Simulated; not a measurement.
Nudged elastic band, with input and output: SiN2H6SO

SiN2H6SO, computed with RHF/6-31G*.

It belongs to a series of runs on one base structure; here: band between the two ends.

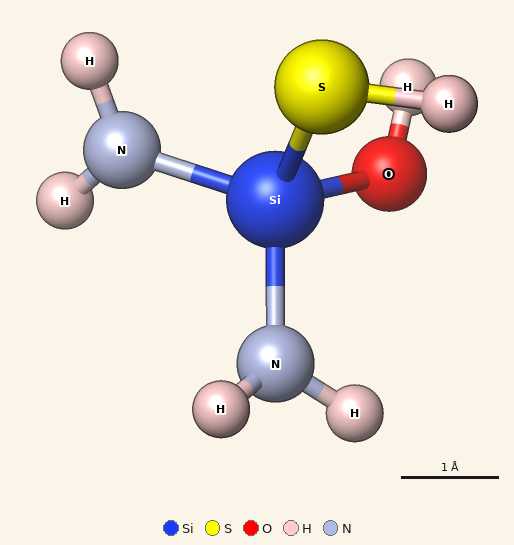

*The structure as given in the input (ball-and-stick view, seen at a tilt).*

**Input**
```yaml
crystal:
  periodic: [false, false, false]
  atoms:
    - { symbol: Si, position_ang: [-0.029753, 0.023006, -0.06971] }
    - { symbol: S, position_ang: [1.516854, 1.471055, -0.492001] }
    - { symbol: O, position_ang: [-0.800719, -0.296653, -1.485557] }
    - { symbol: H, position_ang: [-1.141483, 0.435555, -1.978931] }
    - { symbol: "N", position_ang: [0.429866, -1.528848, 0.448032] }
    - { symbol: "N", position_ang: [-0.883392, 0.785251, 1.186961] }
    - { symbol: H, position_ang: [1.888967, 0.995167, -1.674658] }
    - { symbol: H, position_ang: [0.532271, -2.264922, -0.216922] }
    - { symbol: H, position_ang: [1.001673, -1.660896, 1.25387] }
    - { symbol: H, position_ang: [-0.99967, 1.771574, 1.266615] }
    - { symbol: H, position_ang: [-1.514612, 0.269814, 1.762303] }
basis:
  gaussian: { orbitals: "6-31G*" }
hamiltonian:
  xc: hf
neb:
  order_check: false
  images: 5
  f_tol: 0.05
  max_iterations: 60
  final_atoms:
    - { symbol: Si, position_ang: [-0.33603479, -0.41978475, 0.52434488] }
    - { symbol: S, position_ang: [1.4949094, 2.53319989, -2.90997596] }
    - { symbol: O, position_ang: [0.13162897, 0.25120519, -0.73510958] }
    - { symbol: H, position_ang: [0.94532209, 1.64073418, -2.08953083] }
    - { symbol: "N", position_ang: [0.05055681, -1.98371423, 0.98205554] }
    - { symbol: "N", position_ang: [-1.32303133, 0.27970071, 1.68214134] }
    - { symbol: H, position_ang: [1.94444132, 1.63501955, -3.77851114] }
    - { symbol: H, position_ang: [0.63589873, -2.55514436, 0.4116905] }
    - { symbol: H, position_ang: [-0.25390136, -2.43831552, 1.81454536] }
    - { symbol: H, position_ang: [-1.65504268, 1.21422039, 1.57684159] }
    - { symbol: H, position_ang: [-1.63474516, -0.15701805, 2.52151029] }
  initial_path:
    images:
      - { positions_ang: [[-0.029753, 0.023006, -0.06971], [1.516854, 1.471055, -0.492001], [-0.800719, -0.296653, -1.485557], [-1.141483, 0.435555, -1.978931], [0.429866, -1.528848, 0.448032], [-0.883392, 0.785251, 1.186961], [1.888967, 0.995167, -1.674658], [0.532271, -2.264922, -0.216922], [1.001673, -1.660896, 1.25387], [-0.99967, 1.771574, 1.266615], [-1.514612, 0.269814, 1.762303]] }
      - { positions_ang: [[-0.16401734, -0.03014341, -0.06793074], [1.4098117, 1.48532855, -0.68384981], [-0.88758199, -0.21021753, -1.49045425], [-0.83360054, 0.56333824, -1.96105582], [0.42175903, -1.53126805, 0.43779013], [-0.97335977, 0.72462066, 1.22078333], [1.92556167, 0.8584672, -1.63849565], [0.60071589, -2.2417944, -0.23271439], [0.96271339, -1.64546712, 1.26782798], [-1.19649453, 1.68230995, 1.23659192], [-1.26550549, 0.3449289, 1.91150929]] }
      - { positions_ang: [[-0.29828168, -0.08329282, -0.06615148], [1.30276939, 1.4996021, -0.87569861], [-0.97444499, -0.12378206, -1.4953515], [-0.52571808, 0.69112149, -1.94318065], [0.41365205, -1.53368809, 0.42754826], [-1.06332754, 0.66399033, 1.25460566], [1.96215633, 0.72176741, -1.60233329], [0.66916079, -2.2186668, -0.24850677], [0.92375377, -1.63003824, 1.28178596], [-1.39331906, 1.5930459, 1.20656884], [-1.01639897, 0.4200438, 2.06071558]] }
      - { positions_ang: [[-0.43254603, -0.13644223, -0.06437222], [1.19572709, 1.51387564, -1.06754742], [-1.06130798, -0.03734659, -1.50024876], [-0.21783563, 0.81890473, -1.92530547], [0.40554508, -1.53610814, 0.4173064], [-1.15329531, 0.60335999, 1.28842799], [1.998751, 0.58506761, -1.56617094], [0.73760568, -2.1955392, -0.26429916], [0.88479416, -1.61460936, 1.29574395], [-1.59014359, 1.50378185, 1.17654576], [-0.76729246, 0.4951587, 2.20992187]] }
      - { positions_ang: [[-0.40037562, -0.23088974, 0.13186681], [1.29545453, 1.85365039, -1.68169027], [-0.66366233, 0.05883734, -1.24520237], [0.16988361, 1.09284788, -1.98004726], [0.28721565, -1.68531017, 0.60555611], [-1.20987399, 0.49547356, 1.41966578], [1.98064777, 0.93505159, -2.30361767], [0.70370337, -2.31540759, -0.03896927], [0.50522899, -1.88917808, 1.46867775], [-1.61177662, 1.40726136, 1.3099777], [-1.05644336, 0.27776645, 2.31378468]] }
      - { positions_ang: [[-0.3682052, -0.32533724, 0.32810585], [1.39518196, 2.19342514, -2.29583311], [-0.26601668, 0.15502126, -0.99015597], [0.55760285, 1.36679103, -2.03478904], [0.16888623, -1.8345122, 0.79380583], [-1.26645266, 0.38758713, 1.55090356], [1.96254454, 1.28503557, -3.04106441], [0.66980105, -2.43527597, 0.18636062], [0.12566381, -2.1637468, 1.64161156], [-1.63340965, 1.31074088, 1.44340964], [-1.34559426, 0.0603742, 2.41764749]] }
      - { positions_ang: [[-0.33603479, -0.41978475, 0.52434488], [1.4949094, 2.53319989, -2.90997596], [0.13162897, 0.25120519, -0.73510958], [0.94532209, 1.64073418, -2.08953083], [0.05055681, -1.98371423, 0.98205554], [-1.32303133, 0.27970071, 1.68214134], [1.94444132, 1.63501955, -3.77851114], [0.63589873, -2.55514436, 0.4116905], [-0.25390136, -2.43831552, 1.81454536], [-1.65504268, 1.21422039, 1.57684159], [-1.63474516, -0.15701805, 2.52151029]] }
```

Command:
```bash
dft run input.yaml --threads 2 --pin off --max-ram 3072MiB --backend cpu --events-out ev --progress --plain --runs-dir out
```

**What the program printed**
```
Engine: dft, x86_64-unknown-linux-gnu
Functional definition: HF
  exchange = exact_x
  correlation = 0
1012 factors; integrals over basis functions are off by at most 4.8e-4 eV
mean field evaluation 1: about -23773.1123 eV, gradient 4.8e1 eV
mean field evaluation 2: about -23773.1888 eV, gradient 4.8e1 eV
mean field evaluation 4: about -23777.8869 eV, gradient 3.4e0 eV
mean field evaluation 8: about -23777.9305 eV, gradient 2.0e-4 eV
mean field -23777.93046129 eV, -873.8228271923 hartree, gradient 1.7e-5 eV, S^2 0.000000; 0 other end points of the search recorded, 0 dependent functions left out
the calculation of the forces begins
reference -23777.93046129 eV, -873.8228271923 hartree; 29, 29 occupied and 66, 66 virtual orbitals, 1012 factors
1007 factors; integrals over basis functions are off by at most 5.5e-4 eV
mean field evaluation 16: about -23775.9678 eV, gradient 1.9e0 eV
mean field -23775.98496592 eV, -873.7513315563 hartree, gradient 2.6e-5 eV, S^2 0.000000; 0 other end points of the search recorded, 0 dependent functions left out
[... from here on the field's lines of each further geometry are left out, up to the last ...]
NEB iter   1: max|band force component| = 1.264e1 eV/Å  barrier→ = 3.4126 eV  barrier← = 1.4671 eV  Δτ_max = 0.1993 Å  (245 SCF iters)
NEB iter   2: max|band force component| = 2.972e0 eV/Å  barrier→ = 2.6457 eV  barrier← = 0.7002 eV  Δτ_max = 0.1941 Å  (164 SCF iters)
NEB iter   3: max|band force component| = 1.823e0 eV/Å  barrier→ = 2.8386 eV  barrier← = 0.8931 eV  Δτ_max = 0.1978 Å  (169 SCF iters)
NEB iter   4: max|band force component| = 1.582e0 eV/Å  barrier→ = 2.9605 eV  barrier← = 1.0150 eV  Δτ_max = 0.1992 Å  (168 SCF iters)
NEB iter   5: max|band force component| = 3.624e0 eV/Å  barrier→ = 3.0412 eV  barrier← = 1.0957 eV  Δτ_max = 0.1019 Å  (169 SCF iters)
NEB iter   6: max|band force component| = 1.183e0 eV/Å  barrier→ = 3.0369 eV  barrier← = 1.0914 eV  Δτ_max = 0.1990 Å  (171 SCF iters)
NEB iter   7: max|band force component| = 8.310e-1 eV/Å  barrier→ = 2.9425 eV  barrier← = 0.9970 eV  Δτ_max = 0.1955 Å  (170 SCF iters)
NEB iter   8: max|band force component| = 1.905e0 eV/Å  barrier→ = 2.7872 eV  barrier← = 0.8417 eV  Δτ_max = 0.1003 Å  (163 SCF iters)
NEB iter   9: max|band force component| = 1.176e0 eV/Å  barrier→ = 2.5400 eV  barrier← = 0.5945 eV  Δτ_max = 0.0999 Å  (164 SCF iters)
NEB iter  10: max|band force component| = 1.068e0 eV/Å  barrier→ = 2.3520 eV  barrier← = 0.4065 eV  Δτ_max = 0.0499 Å  (158 SCF iters)
NEB iter  11: max|band force component| = 7.031e-1 eV/Å  barrier→ = 2.2368 eV  barrier← = 0.2913 eV  Δτ_max = 0.0499 Å  (159 SCF iters)
NEB iter  12: max|band force component| = 5.446e-1 eV/Å  barrier→ = 2.2285 eV  barrier← = 0.2830 eV  Δτ_max = 0.0500 Å  (158 SCF iters)
NEB iter  13: max|band force component| = 1.141e0 eV/Å  barrier→ = 2.2140 eV  barrier← = 0.2685 eV  CI = image 2  Δτ_max = 0.0997 Å  (157 SCF iters)
NEB iter  14: max|band force component| = 1.219e0 eV/Å  barrier→ = 2.2283 eV  barrier← = 0.2828 eV  CI = image 2  Δτ_max = 0.1971 Å  (158 SCF iters)
NEB iter  15: max|band force component| = 1.891e0 eV/Å  barrier→ = 2.3316 eV  barrier← = 0.3861 eV  CI = image 2  Δτ_max = 0.1998 Å  (155 SCF iters)
NEB iter  16: max|band force component| = 1.778e0 eV/Å  barrier→ = 2.3061 eV  barrier← = 0.3606 eV  CI = image 2  Δτ_max = 0.2000 Å  (156 SCF iters)
NEB iter  17: max|band force component| = 1.763e0 eV/Å  barrier→ = 2.4882 eV  barrier← = 0.5427 eV  CI = image 2  Δτ_max = 0.2000 Å  (172 SCF iters)
NEB iter  18: max|band force component| = 1.727e0 eV/Å  barrier→ = 2.7346 eV  barrier← = 0.7891 eV  CI = image 2  Δτ_max = 0.2000 Å  (162 SCF iters)
NEB iter  19: max|band force component| = 1.539e0 eV/Å  barrier→ = 2.9157 eV  barrier← = 0.9702 eV  CI = image 2  Δτ_max = 0.1493 Å  (153 SCF iters)
NEB iter  20: max|band force component| = 7.058e-1 eV/Å  barrier→ = 2.8049 eV  barrier← = 0.8594 eV  CI = image 2  Δτ_max = 0.1991 Å  (164 SCF iters)
NEB iter  21: max|band force component| = 2.680e0 eV/Å  barrier→ = 2.7690 eV  barrier← = 0.8235 eV  CI = image 2  Δτ_max = 0.1005 Å  (152 SCF iters)
NEB iter  22: max|band force component| = 7.724e-1 eV/Å  barrier→ = 2.7518 eV  barrier← = 0.8063 eV  CI = image 2  Δτ_max = 0.0646 Å  (155 SCF iters)
NEB iter  23: max|band force component| = 2.552e-1 eV/Å  barrier→ = 2.7468 eV  barrier← = 0.8013 eV  CI = image 2  Δτ_max = 0.0732 Å  (157 SCF iters)
NEB iter  24: max|band force component| = 1.796e-1 eV/Å  barrier→ = 2.7411 eV  barrier← = 0.7956 eV  CI = image 2  Δτ_max = 0.0392 Å  (153 SCF iters)
NEB iter  25: max|band force component| = 9.482e-2 eV/Å  barrier→ = 2.7387 eV  barrier← = 0.7932 eV  CI = image 2  Δτ_max = 0.0662 Å  (147 SCF iters)
NEB iter  26: max|band force component| = 2.062e-1 eV/Å  barrier→ = 2.7374 eV  barrier← = 0.7919 eV  CI = image 2  Δτ_max = 0.0335 Å  (157 SCF iters)
NEB iter  27: max|band force component| = 6.869e-2 eV/Å  barrier→ = 2.7368 eV  barrier← = 0.7913 eV  CI = image 2  Δτ_max = 0.0257 Å  (157 SCF iters)
NEB iter  28: max|band force component| = 1.132e-1 eV/Å  barrier→ = 2.7365 eV  barrier← = 0.7910 eV  CI = image 2  Δτ_max = 0.0129 Å  (149 SCF iters)
the calculation of the forces begins
reference -23775.97786948 eV, -873.7510707666 hartree; 29, 29 occupied and 66, 66 virtual orbitals, 1007 factors
1012 factors; integrals over basis functions are off by at most 5.4e-4 eV
mean field -23775.19409044 eV, -873.7222674184 hartree, gradient 1.7e-5 eV, S^2 0.000000; 1 other end points of the search recorded, 0 dependent functions left out
the calculation of the forces begins
reference -23775.19409044 eV, -873.7222674184 hartree; 29, 29 occupied and 66, 66 virtual orbitals, 1012 factors
NEB iter  29: max|band force component| = 3.779e-2 eV/Å  barrier→ = 2.7364 eV  barrier← = 0.7909 eV  CI = image 2  Δτ_max = 0.0000 Å  (326 SCF iters)
```

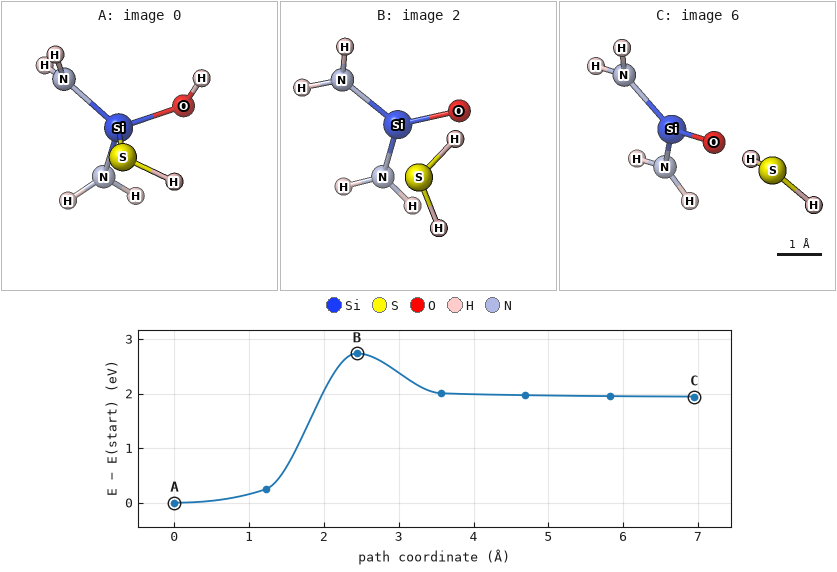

*Images of the last band (counted from 0; ball-and-stick, seen at a tilt) above the energy along the path; the line is a cubic interpolation that uses the forces.*

The highest image is number 2, 2.736 eV above the start and 0.791 eV above the end (the climbing image); the end lies 1.945 eV above the start. The path is 6.95 Å long. The band converged in 29 iterations.

```
Total energy: -23775.19409044 eV, -873.7222674184 hartree
Atom 0 at    -0.519374    -0.226718     0.009125 Å, force     0.018329     0.006846     0.027577 eV/Å
Atom 1 at     1.259757     1.626636    -1.363103 Å, force    -0.004693    -0.005834     0.002117 eV/Å
Atom 2 at    -1.008136     0.013546    -1.433834 Å, force    -0.015968    -0.002308    -0.036350 eV/Å
Atom 3 at    -0.054269     0.834823    -1.754743 Å, force     0.007647     0.001716     0.004457 eV/Å
Atom 4 at     0.361511    -1.569297     0.459310 Å, force     0.013833    -0.021444     0.004498 eV/Å
Atom 5 at    -1.122230     0.601704     1.323974 Å, force    -0.016320     0.002780     0.012352 eV/Å
Atom 6 at     2.128774     0.757432    -1.868848 Å, force    -0.000009     0.002014    -0.002548 eV/Å
Atom 7 at     0.750900    -2.184922    -0.222175 Å, force    -0.004890     0.008241    -0.010224 eV/Å
Atom 8 at     0.692202    -1.748911     1.382240 Å, force    -0.003603     0.000928     0.001188 eV/Å
Atom 9 at    -1.665281     1.429953     1.202910 Å, force     0.001362     0.002344    -0.006590 eV/Å
Atom 10 at    -0.823852     0.465857     2.265145 Å, force     0.004314     0.004718     0.003524 eV/Å
Dipole moment:    -0.023579    -0.712138     1.089726 e Å
this run last wrote the band of iteration 29 to [file]
```

**The last band as extended XYZ (Å, eV, eV/Å)**
```
11
Properties=species:S:1:pos:R:3:forces:R:3 image=0 energy=-23777.93046
Si   -0.0298    0.0230   -0.0697    0.0008   0.0034   0.0015
S     1.5169    1.4711   -0.4920   -0.0011  -0.0008   0.0016
O    -0.8007   -0.2967   -1.4856   -0.0052   0.0046  -0.0036
H    -1.1415    0.4356   -1.9789   -0.0013  -0.0041  -0.0017
N     0.4299   -1.5288    0.4480    0.0008   0.0110   0.0044
N    -0.8834    0.7853    1.1870    0.0030  -0.0074  -0.0020
H     1.8890    0.9952   -1.6747    0.0011   0.0009   0.0017
H     0.5323   -2.2649   -0.2169    0.0008  -0.0057   0.0002
H     1.0017   -1.6609    1.2539   -0.0008  -0.0046  -0.0008
H    -0.9997    1.7716    1.2666   -0.0002   0.0003  -0.0002
H    -1.5146    0.2698    1.7623    0.0020   0.0024  -0.0010
11
Properties=species:S:1:pos:R:3:forces:R:3 image=1 energy=-23777.68551
Si   -0.1337    0.0412   -0.0729    0.2316   0.1087  -0.0554
S     1.4241    1.4579   -0.7050    0.0682  -0.0930   0.3280
O    -0.9814   -0.0830   -1.4681   -0.0053  -0.0452  -0.0170
H    -0.6915    0.5749   -2.0869   -0.3185  -0.1314  -0.1663
N     0.3929   -1.5040    0.4065    0.0460   0.0242  -0.0034
N    -0.9697    0.7281    1.2344    0.0829   0.0321  -0.0777
H     1.9642    0.7493   -1.6958   -0.0760   0.0040   0.0819
H     0.7038   -2.1785   -0.2589   -0.0337   0.0224  -0.0310
H     0.7479   -1.6936    1.3193    0.0195   0.0404  -0.0340
H    -1.5521    1.5325    1.1634    0.0453   0.0590   0.0035
H    -0.9045    0.3754    2.1639   -0.0601  -0.0212  -0.0285
11
Properties=species:S:1:pos:R:3:forces:R:3 image=2 energy=-23775.19409
Si   -0.5194   -0.2267    0.0091    0.0183   0.0068   0.0276
S     1.2598    1.6266   -1.3631   -0.0047  -0.0058   0.0021
O    -1.0081    0.0135   -1.4338   -0.0160  -0.0023  -0.0364
H    -0.0543    0.8348   -1.7547    0.0076   0.0017   0.0045
N     0.3615   -1.5693    0.4593    0.0138  -0.0214   0.0045
N    -1.1222    0.6017    1.3240   -0.0163   0.0028   0.0124
H     2.1288    0.7574   -1.8688    0.0000   0.0020  -0.0025
H     0.7509   -2.1849   -0.2222   -0.0049   0.0082  -0.0102
H     0.6922   -1.7489    1.3822   -0.0036   0.0009   0.0012
H    -1.6653    1.4300    1.2029    0.0014   0.0023  -0.0066
H    -0.8239    0.4659    2.2651    0.0043   0.0047   0.0035
11
Properties=species:S:1:pos:R:3:forces:R:3 image=3 energy=-23775.92427
Si   -0.7302   -0.3967    0.1225   -0.0140  -0.0137  -0.0195
S     1.5051    1.8924   -1.8108    0.0077   0.0123  -0.0273
O    -1.1731   -0.1565   -1.2938   -0.0089  -0.0039   0.0151
H     0.3644    1.2488   -2.0448    0.0327   0.0299  -0.0149
N     0.2941   -1.6318    0.6034   -0.0026  -0.0169   0.0019
N    -1.1907    0.5148    1.4485   -0.0084  -0.0107   0.0252
H     2.2793    0.8923   -2.2118    0.0091   0.0107  -0.0203
H     0.6626   -2.2739   -0.0643   -0.0020  -0.0143   0.0069
H     0.6307   -1.7883    1.5273   -0.0055   0.0066   0.0185
H    -1.7752    1.3157    1.3425   -0.0061  -0.0054   0.0041
H    -0.8670    0.3834    2.3811   -0.0019   0.0054   0.0101
11
Properties=species:S:1:pos:R:3:forces:R:3 image=4 energy=-23775.95996
Si   -0.6527   -0.4094    0.2441    0.0010  -0.0005   0.0030
S     1.5686    2.1535   -2.2752    0.0013   0.0043  -0.0093
O    -0.8579   -0.0029   -1.1881    0.0067   0.0030   0.0007
H     0.5059    1.3739   -2.0888    0.0031   0.0021  -0.0010
N     0.2193   -1.7479    0.7469   -0.0014  -0.0020   0.0038
N    -1.2564    0.4068    1.5753   -0.0010  -0.0023   0.0020
H     2.3261    1.1911   -2.7858    0.0017   0.0057  -0.0108
H     0.6547   -2.3538    0.0853   -0.0010  -0.0021   0.0038
H     0.3855   -2.0124    1.6926   -0.0056  -0.0042   0.0038
H    -1.7918    1.2410    1.4659   -0.0001  -0.0009   0.0015
H    -1.1013    0.1602    2.5278   -0.0047  -0.0031   0.0025
11
Properties=species:S:1:pos:R:3:forces:R:3 image=5 energy=-23775.97787
Si   -0.5167   -0.4253    0.3788    0.0013  -0.0003   0.0015
S     1.5239    2.3887   -2.6740   -0.0001   0.0021  -0.0038
O    -0.4177    0.1189   -1.0179    0.0041   0.0014   0.0010
H     0.6851    1.5089   -2.1307    0.0018   0.0010  -0.0004
N     0.1254   -1.8850    0.8895   -0.0007  -0.0016   0.0017
N    -1.2832    0.3346    1.6586   -0.0004  -0.0004   0.0008
H     2.2527    1.4779   -3.3065   -0.0005   0.0024  -0.0049
H     0.6212   -2.4762    0.2578   -0.0002  -0.0009   0.0017
H     0.0733   -2.2518    1.8141   -0.0031  -0.0019   0.0015
H    -1.7212    1.2227    1.5404    0.0004  -0.0002   0.0003
H    -1.3429   -0.0133    2.5900   -0.0027  -0.0016   0.0006
11
Properties=species:S:1:pos:R:3:forces:R:3 image=6 energy=-23775.98497
Si   -0.3360   -0.4198    0.5243   -0.0007  -0.0010  -0.0011
S     1.4949    2.5332   -2.9100    0.0071  -0.0121  -0.0147
O     0.1316    0.2512   -0.7351   -0.0018  -0.0034   0.0107
H     0.9453    1.6407   -2.0895    0.0056  -0.0033  -0.0067
N     0.0506   -1.9837    0.9821   -0.0021   0.0021   0.0021
N    -1.3230    0.2797    1.6821    0.0018  -0.0026  -0.0003
H     1.9444    1.6350   -3.7785   -0.0136   0.0149   0.0217
H     0.6359   -2.5551    0.4117   -0.0013   0.0000   0.0027
H    -0.2539   -2.4383    1.8145    0.0019   0.0042  -0.0069
H    -1.6550    1.2142    1.5768    0.0002  -0.0017   0.0006
H    -1.6347   -0.1570    2.5215    0.0029   0.0030  -0.0080
```

**Key numbers**

```json
{"quantity": "outcome", "value": "converged"}
{"quantity": "highest image above the start", "value": "2.736 eV"}
{"quantity": "highest image above the end", "value": "0.791 eV"}
{"quantity": "hardware", "value": "2 threads of AMD EPYC (Zen 3), 16 GiB of memory available, shared host"}
{"quantity": "wall time", "value": "3.9 min (CPU time 7 min)"}
{"quantity": "peak memory", "value": "0.21 GiB"}
```

**Notes**

Whether the highest image is a saddle point, and of what order, was not checked.
